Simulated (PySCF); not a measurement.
**BS (doublet): density, localisation and related maps**

```xyz
2

B     0.0000    0.0000   -1.2036
S     0.0000    0.0000    0.4144
```

All numbers below come from PySCF 2.14.0, PBE0/def2-SVPD, non-relativistic Hamiltonian with scalar-relativistic core potentials where named, at a bond length of 1.618 Å.

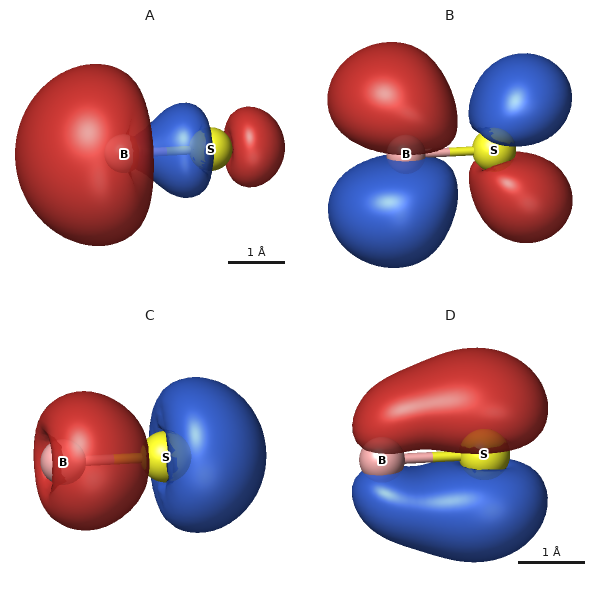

Figure 1. Four frontier β-spin orbitals, each drawn at the value that holds 80 % of its norm (red and blue are the two phases), in no order; of a degenerate pair one member is drawn.

**Label each orbital by symmetry, say whether it is occupied, and order them by energy.**

Orbital C: σ, occupied in this spin, −11.55 eV; mainly on S (75 %).
Orbital D: π, occupied in this spin, −8.73 eV; mainly on S (80 %).
Orbital A: σ, empty in this spin, −3.80 eV; mainly on B (100 %).
Orbital B: π, empty in this spin, −0.82 eV; antibonding, with a node between the atoms.

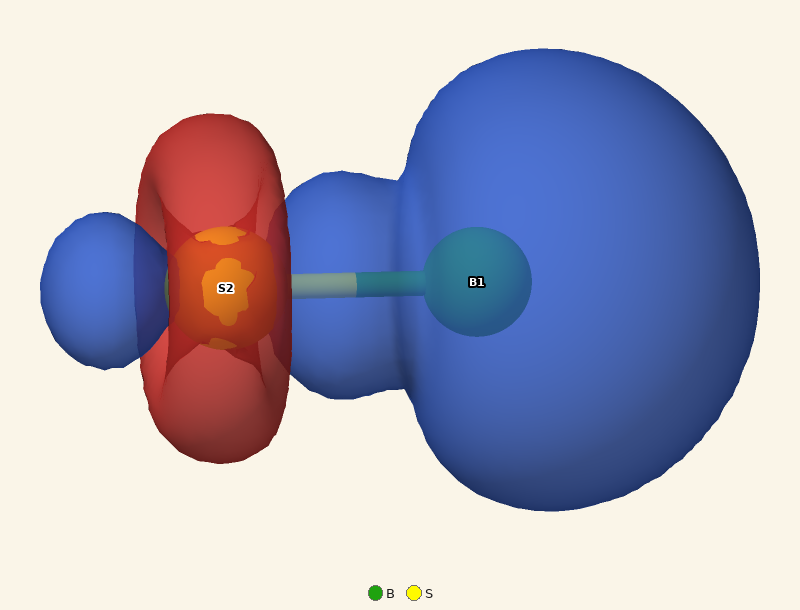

Figure 2. Isosurfaces of the spin density (α minus β) at +0.015 (blue) and −0.015 e/Å³ (red), seen from one side.

**Where is the unpaired spin?**

The unpaired spin (1 electron) lies mostly on B1 (about 1.0), in electrons by Hirshfeld's partition.

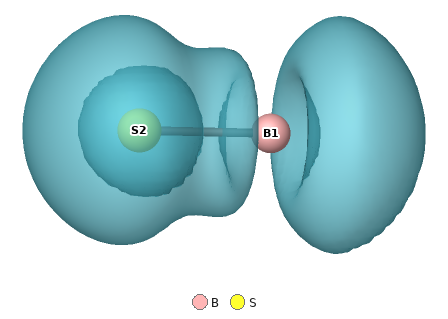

Figure 3. Isosurface of the ELF at 0.75 (cyan), seen from one side. Only the valence region is drawn (cores and ρ < 0.01 e/Å³ removed).

**Identify the bonds, lone pairs and shells in this picture.**

The ELF exceeds this value in one region on S in which the atom's valence shell and bonds are merged and one lobe on B, pointing away from the bonds (non-bonding electrons). Profiles from the grid: B–S (1.62 Å): the ELF peaks at about 0.85 between the atoms (localised, covalent bonding).
